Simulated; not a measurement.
BNH5SCl: several calculations on one system

## 1. Relaxation

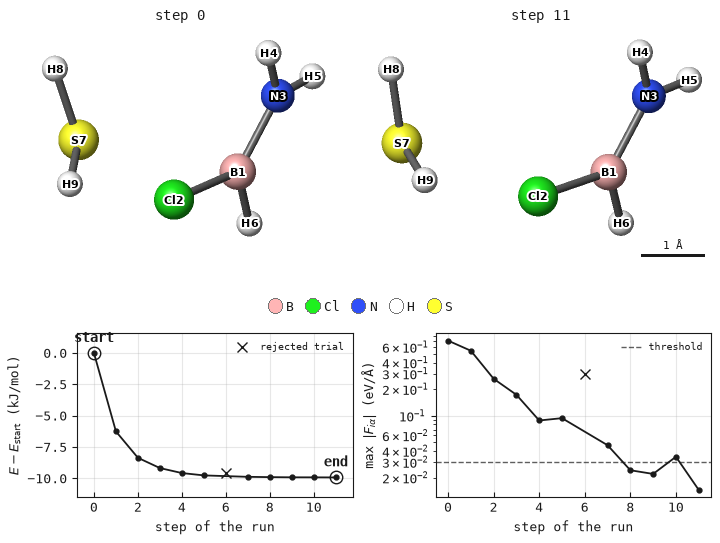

First and last geometry of a relaxation of BNH$_{5}$SCl, with the history of the run. A ball-and-stick model, seen from a free direction.

The run was meant to prepare an end point of a later path (reaction) calculation, from a guessed geometry; whether the relaxed structure still is that end point isn't judged here.

Theory: RKS PBE0/def2-SVP. Settings: no spin polarisation; force threshold 0.03 eV/Å; at most 50 steps.

### Did the run converge, and what did it change?

It converged. The energy falls by 9.92 kJ/mol in 10 accepted moves (11 points after the start). The largest force component goes from 0.71 to 0.015 eV/Å. The line search rejected the trial step at point 6 of the run, counted from 0. The largest move after the best rigid fit is that of S7, 0.61 Å. Largest moves by element: S 0.61 Å, H 0.40 Å, B 0.20 Å, N 0.19 Å, Cl 0.10 Å. Some distances before and after: B1–Cl2 1.836 → 1.781 Å, S7–H9 1.378 → 1.351 Å. The run took 22 s on 2 threads of Arm Neoverse V2, on a shared host, peak memory 0.18 GiB.

Limits of the set-up: the start holds two separate molecules, 2.6 Å apart at their closest, whose relative position is a soft coordinate and is computed without a dispersion correction.

## 2. Relaxation

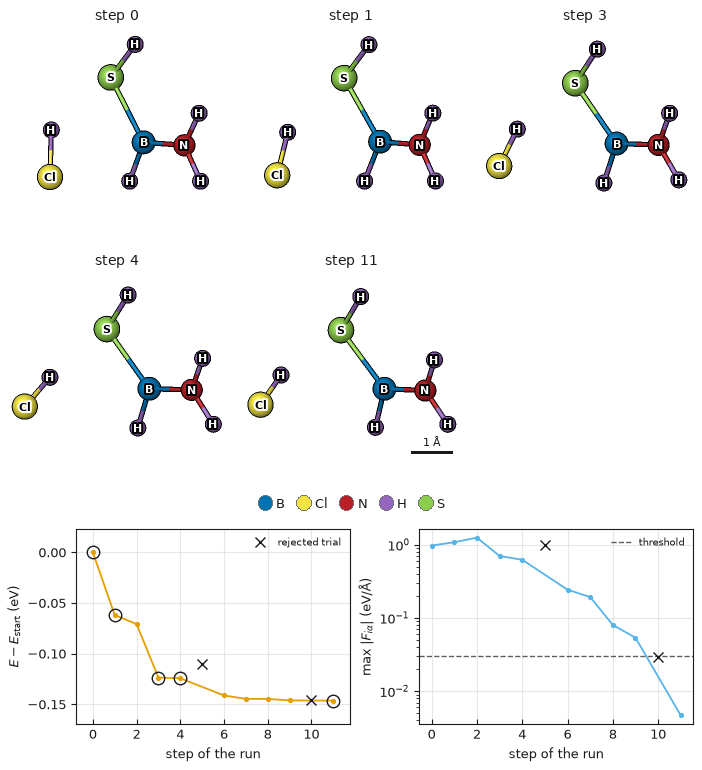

Frames of a relaxation of BNH5SCl, marked on the history of the run. Style: ball-and-stick. Shown at a tilt.

The run was meant to prepare an end point of a later path (reaction) calculation, from a guessed geometry; whether the relaxed structure still is that end point isn't judged here.

Theory: RKS PBE0/def2-SVP. Settings: no spin polarisation; force threshold 0.03 eV/Å; at most 50 steps.

### Describe the path.

The atom that moves furthest after the best rigid fit is the Cl atom (0.76 Å). Largest moves by element: Cl 0.76 Å, H 0.39 Å, S 0.25 Å, B 0.19 Å, N 0.19 Å. Some distances before and after: B–S 1.868 → 1.827 Å, Cl–H 1.333 → 1.303 Å. After 9 accepted moves (11 points after the start) the energy has fallen by 0.146 eV. Largest force component: 0.98 eV/Å at the start, 0.0047 eV/Å at the end. The line search rejected the trial steps at points 5, 10 of the run, counted from 0. From step 0 to 1: the Cl atom moves most (0.20 Å), energy −0.062 eV. From step 1 to 3: the Cl atom moves most (0.37 Å), energy −0.062 eV. From step 3 to 4: the Cl atom moves most (0.20 Å), energy −0.001 eV. From step 4 to 11: an H atom moves most (0.12 Å), energy −0.022 eV.

```csv
step,"E − E(0), eV","largest force component, eV/Å",note
0,0.0000,0.9775,
1,-0.0618,1.0846,
2,-0.0707,1.2528,
3,-0.1236,0.7036,
4,-0.1242,0.6246,
5,-0.1102,0.9941,rejected
6,-0.1412,0.2439,
7,-0.1445,0.1931,
8,-0.1445,0.0804,
9,-0.1461,0.0538,
10,-0.1460,0.0293,rejected
11,-0.1462,0.0047,
```

Limits of the set-up: the start holds two separate molecules, 2.6 Å apart at their closest, whose relative position is a soft coordinate and is computed without a dispersion correction.

## 3. Path

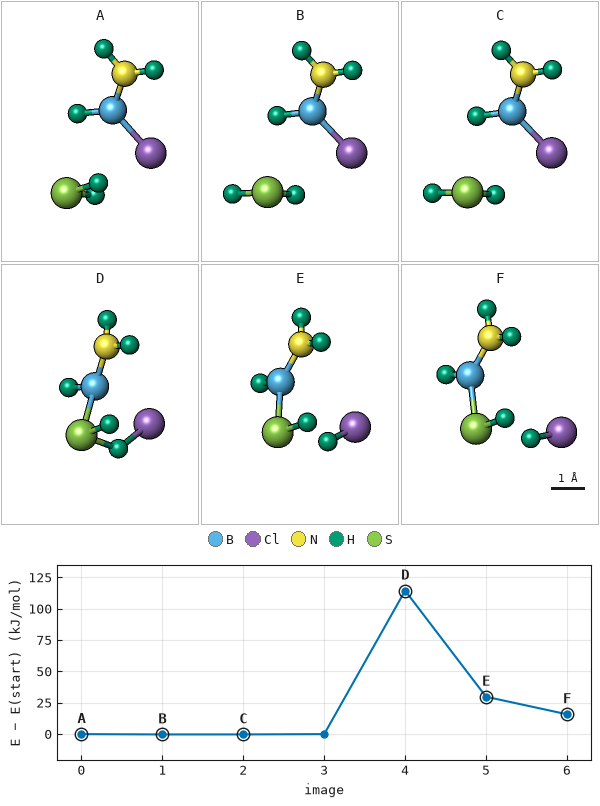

A search for the minimum-energy path of BNH₅SCl, made up of BNH3Cl and H$_{2}$S by the nudged elastic band. Images are numbered from 0 (start) to 6 (end). Frames A to F are images 0, 1, 2, 4, 5, 6. The picture is a ball-and-stick view, seen from a free direction.

Method: RKS PBE0/def2-SVP. Run with 5 movable images; climbing image; force threshold 0.03 eV/Å; iteration limit 60; starting path through a guess of the saddle point.

### Describe the mechanism and the energy profile.

Breaking: B–Cl (1.78 → 3.75 Å), H–S (1.35 → 2.38 Å). Forming: B–S (3.85 → 1.83 Å), Cl–H (2.74 → 1.30 Å). The energy climbs by 114.5 kJ/mol to image 4 and then falls by 98.7 kJ/mol, so the end point sits at +15.8 kJ/mol. The band is converged.

Limits of the set-up: the start holds two separate molecules, 2.7 Å apart at their closest, whose relative position is a soft coordinate and is computed without a dispersion correction.
